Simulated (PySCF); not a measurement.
# NMR shielding calculation of C$_{2}$H$_{7}$NO$_{2}$Si

C$_{2}$H$_{7}$NO$_{2}$Si, SMILES CO[SiH2]NC=O, computed with GIAO LC-wPBE/pcSseg-1 NMR shielding, non-relativistic, gas phase (PySCF 2.14.0).

The geometry comes from this level: PBE0-D3(BJ)/def2-SVP. Figures and captions count atoms from 1; the log counts them from 0 in places.

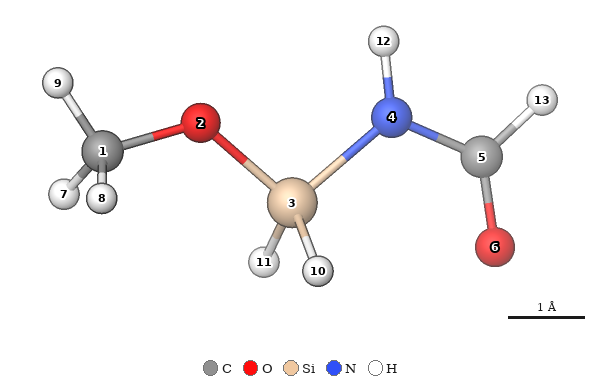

**Figure 1.** The structure as given in the input (ball-and-stick view, seen at an oblique angle; atoms are numbered from 1 in the order of the input).

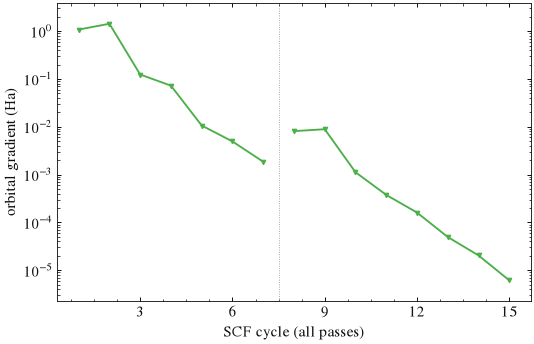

**Figure 2.** Convergence of the self-consistent field: orbital gradient against the SCF cycle. The dotted line marks the change from a coarse to the final integration grid. The first 7 cycles use a coarse grid, the final grid takes over at cycle 8, and the field converges after 15 cycles in all.

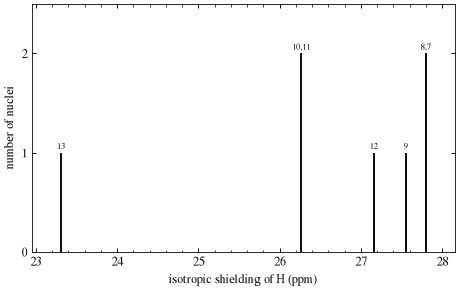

**Figure 3.** Isotropic shieldings of the hydrogen nuclei in this fixed geometry, labelled by atom number; shielding grows to the right, so chemical shift grows to the left. The least shielded is H13 (23.3 ppm), the most shielded H7 (27.8 ppm).

The input and output of the run follow.

Input
```
{"job": {"kind": "nmr", "xc": "LC-wPBE", "basis": "pcSseg-1", "pop": false}, "charge": 0, "multiplicity": 1}
C     -2.404771    -0.117355     1.921331
O     -1.470163     0.248354     0.946552
Si    -0.055649    -0.566780     0.637874
N      0.601669     0.403545    -0.682821
C      1.790377     0.023081    -1.212533
O      2.398953    -0.942728    -0.803225
H     -2.802951    -1.135790     1.755648
H     -1.978787    -0.078905     2.941111
H     -3.251085     0.584884     1.882958
H      0.841264    -0.550205     1.826691
H     -0.329919    -1.964553     0.202511
H      0.125051     1.219293    -1.052035
H      2.164633     0.663663    -2.045963
```

The first line tells a small driver script what to run in PySCF; the rest is the geometry in Å.

Command:
```bash
OMP_NUM_THREADS=1 python <driver script> task.json out
```

Output
```
coarse grid: 11376 points
cycle   1  E = -574.5891760731  dE =  9.034e-01  |g| = 1.078e+00  |ddm| = 3.072e+00
cycle   2  E = -574.4704383122  dE =  1.187e-01  |g| = 1.426e+00  |ddm| = 1.454e+00
cycle   3  E = -574.8111108140  dE = -3.407e-01  |g| = 1.237e-01  |ddm| = 8.414e-01
cycle   4  E = -574.8133524765  dE = -2.242e-03  |g| = 7.229e-02  |ddm| = 1.022e-01
cycle   5  E = -574.8142950566  dE = -9.426e-04  |g| = 1.061e-02  |ddm| = 5.021e-02
cycle   6  E = -574.8143298026  dE = -3.475e-05  |g| = 4.930e-03  |ddm| = 1.497e-02
cycle   7  E = -574.8143370440  dE = -7.241e-06  |g| = 1.852e-03  |ddm| = 6.508e-03
final grid: 105360 points
cycle   8  E = -574.8806680472  dE = -3.301e-05  |g| = 8.090e-03  |ddm| = 1.783e-02
cycle   9  E = -574.8806665846  dE =  1.463e-06  |g| = 8.868e-03  |ddm| = 7.888e-03
cycle  10  E = -574.8806797096  dE = -1.313e-05  |g| = 1.119e-03  |ddm| = 4.686e-03
cycle  11  E = -574.8806799316  dE = -2.219e-07  |g| = 3.754e-04  |ddm| = 7.558e-04
cycle  12  E = -574.8806800147  dE = -8.315e-08  |g| = 1.604e-04  |ddm| = 5.392e-04
cycle  13  E = -574.8806799859  dE =  2.886e-08  |g| = 4.934e-05  |ddm| = 2.563e-04
cycle  14  E = -574.8806799871  dE = -1.200e-09  |g| = 2.035e-05  |ddm| = 1.041e-04
cycle  15  E = -574.8806799872  dE = -1.642e-10  |g| = 6.124e-06  |ddm| = 3.769e-05
converged SCF energy = -574.8806799872

GIAO shielding tensors (ppm)
atom      isotropic    diamagn.    paramagn.     s11        s22        s33       span
  0 C      136.831     238.537    -101.706    110.263    112.722    187.507     77.245
  1 O      345.757     401.642     -55.885    304.808    356.959    375.505     70.697
  2 Si     374.401     881.367    -506.966    337.623    365.173    420.408     82.785
  3 N      144.324     330.220    -185.896     39.273    147.318    246.382    207.109
  4 C       14.081     244.383    -230.302    -79.645     22.357     99.530    179.175
  5 O     -117.415     401.795    -519.210   -419.047   -243.887    310.689    729.736
  6 H       27.804      27.198       0.606     23.796     25.554     34.062     10.267
  7 H       27.791      27.048       0.743     23.772     25.524     34.078     10.306
  8 H       27.552      26.710       0.843     23.233     25.463     33.962     10.729
  9 H       26.263      30.696      -4.433     23.180     24.965     30.644      7.464
 10 H       26.266      30.833      -4.568     23.208     24.967     30.621      7.413
 11 H       27.155      34.448      -7.293     22.966     27.086     31.415      8.449
 12 H       23.307      25.887      -2.580     19.899     22.885     27.136      7.237
```

Summary

| quantity | value |
| --- | --- |
| outcome | converged |
| total energy | −574.880680 hartree |
| HOMO | −10.55 eV |
| LUMO | 2.75 eV |
| dipole moment | 3.34 D |
| isotropic shielding, C | 14.1 to 136.8 ppm |
| isotropic shielding, O | −117.4 to 345.8 ppm |
| isotropic shielding, Si | 374.4 ppm |
| isotropic shielding, N | 144.3 ppm |
| isotropic shielding, H | 23.3 to 27.8 ppm |
| hardware | 1 CPU thread, shared host |
| wall time | 20 s |
| peak memory | 0.8 GiB |

Hardware: one thread of Arm Neoverse V2. The machine was shared with other jobs.
